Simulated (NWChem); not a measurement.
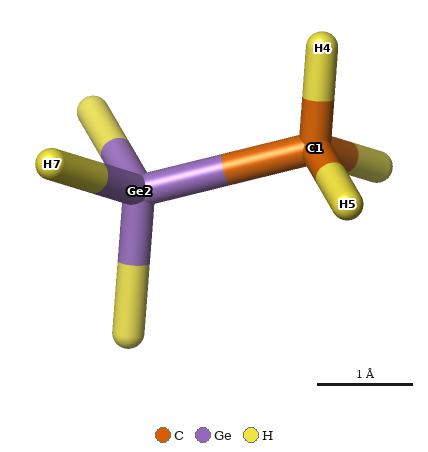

Fig. 1: The input geometry (stick view, seen at a tilt; atoms are numbered from 1 in the order of the input). Sticks mark near contacts. Bond lengths as drawn: C–Ge 1.95 Å, C–H 1.09 Å and Ge–H 1.54 Å.

# Single-point calculation of CH$_{6}$Ge (charge +1)

- system: CH$_{6}$Ge, charge +1, multiplicity 2
- method: TPSS/def2-SVPD, UKS (NWChem 7.3.0)

The run did not end well. The geometry is that of the parent species in another charge or spin state. The geometry comes from this level: PBE0-D4/def2-TZVP.

Input file
```python
from ase import Atoms
from ase.calculators.nwchem import NWChem

system = Atoms('CGeHHHHHH', positions=[
    [-0.310900, 0.190300, -0.971400],
    [0.296900, -0.181900, 0.846700],
    [-1.380100, 0.404200, -0.976500],
    [0.218800, 1.052200, -1.378400],
    [-0.124600, -0.669400, -1.616000],
    [0.030700, 1.028200, 1.760100],
    [1.807100, -0.479600, 0.857700],
    [-0.445700, -1.401200, 1.422100],
])

calc = NWChem(
    label='input',
    theory='dft',
    memory='2200 mb',
    basis='def2-SVPD',
    basispar='spherical bse',
    charge=1,
    dft={'xc': 'xtpss03 ctpss03', 'mult': '2', 'grid': 'fine', 'convergence': 'energy 1e-08', 'iterations': '100', 'mulliken': None},
    task='energy',
)
system.calc = calc

e = system.get_potential_energy()
print(f"E = {e:.6f} eV")
```

File input.nwi
```
title "input"

permanent_dir input

scratch_dir input

start input

geometry units angstrom nocenter noautosym noautoz
  C  -3.1090000000000001e-01 1.9030000000000000e-01 -9.7140000000000004e-01
  Ge 2.9690000000000000e-01 -1.8190000000000001e-01 8.4670000000000001e-01
  H  -1.3801000000000001e+00 4.0420000000000000e-01 -9.7650000000000003e-01
  H  2.1879999999999999e-01 1.0522000000000000e+00 -1.3784000000000001e+00
  H  -1.2460000000000000e-01 -6.6940000000000000e-01 -1.6160000000000001e+00
  H  3.0700000000000002e-02 1.0282000000000000e+00 1.7601000000000000e+00
  H  1.8070999999999999e+00 -4.7960000000000003e-01 8.5770000000000002e-01
  H  -4.4569999999999999e-01 -1.4012000000000000e+00 1.4220999999999999e+00
end

charge 1

memory 2200 mb

basis spherical bse noprint
   * library def2-SVPD
end

dft
  xc xtpss03 ctpss03
  mult 2
  grid fine
  convergence energy 1e-08
  iterations 100
  mulliken
end

task dft energy
```

Machine: 1 thread of Intel Xeon (Sapphire Rapids), 64 GiB of memory available, shared host.

Launch command:
```bash
export ASE_NWCHEM_COMMAND="nwchem PREFIX.nwi > PREFIX.nwo"
python run.py
```

What the run reported

| quantity | value |
| --- | --- |
| outcome | stopped at the time limit |
| basis functions | 106 |
| wall time | 6.6 min |
| peak memory | 0.078 GiB |

The run was cut off by its time limit, so the output is incomplete.
